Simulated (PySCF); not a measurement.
System: C₅H₅F₃S.

Input

```
{"job": {"kind": "uv", "xc": "PBE0", "basis": "def2-SVPD", "nstates": 6, "ntriplets": 2}, "charge": 0, "multiplicity": 1}
C     -0.048182    -0.715095     2.376726
C     -0.795562    -0.679794     1.277848
C     -0.293580    -0.232628    -0.000205
C     -1.063239    -0.201461    -1.086865
S     -0.656608     0.308196    -2.718962
C      1.035612     0.967124    -2.524988
F      1.101259     1.950893    -1.625974
F      1.915862     0.035893    -2.150340
F      1.446746     1.458274    -3.688761
H      0.984236    -0.407824     2.366992
H     -0.442055    -1.050183     3.319929
H     -1.830931    -0.990883     1.306338
H      0.740359     0.076612    -0.016223
H     -2.094594    -0.519597    -1.068175
```

Command:

```sh
OMP_NUM_THREADS=1 python probes_run.py task.json out
```

Geometry: GFN2-xTB.

Theory: PBE0/def2-SVPD, SCF density, gas phase (PySCF 2.14.0).

> What can the converged electron density and electron localisation function tell about the bonding?

C–F (1.33 Å): ρ is about 2.5 e/Å³ halfway; the ELF peaks at about 0.85 between the atoms: a shared but strongly polarised pair.
C–C (1.33 Å): ρ is about 2.3 e/Å³ halfway; the ELF peaks at about 0.95 between the atoms: a multiple bond.
C–S (1.76 Å): the density is about 1.4 e/Å³ at the midpoint; the ELF peaks at about 0.95 between the atoms; a covalent bond.
C–H (1.08 Å): the density is about 2 e/Å³ at the midpoint; the ELF climbs to about 1 towards the hydrogen, as it does in any bond to H: an ordinary covalent bond to hydrogen.

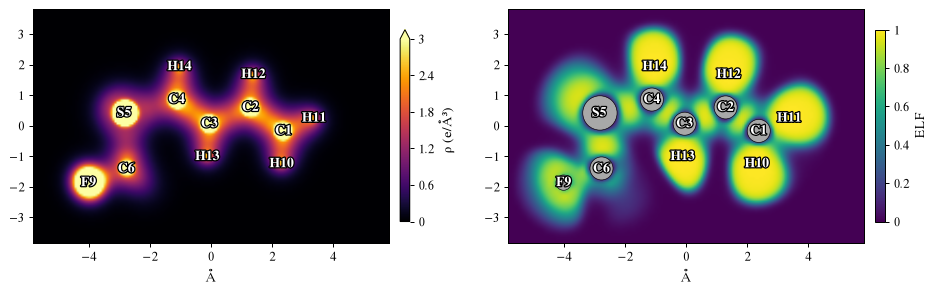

Computed electron density and electron localisation function on the plane of atoms C3, C4 and H14, in this order. Grey discs cover the atomic cores in the ELF map. 

Cost: the TDDFT PBE0/def2-SVPD run behind this (14 atoms in its input) took 30 s on one thread of AMD EPYC 9R45, with a peak memory of 0.99 GiB. The host was shared, so the time is rough.
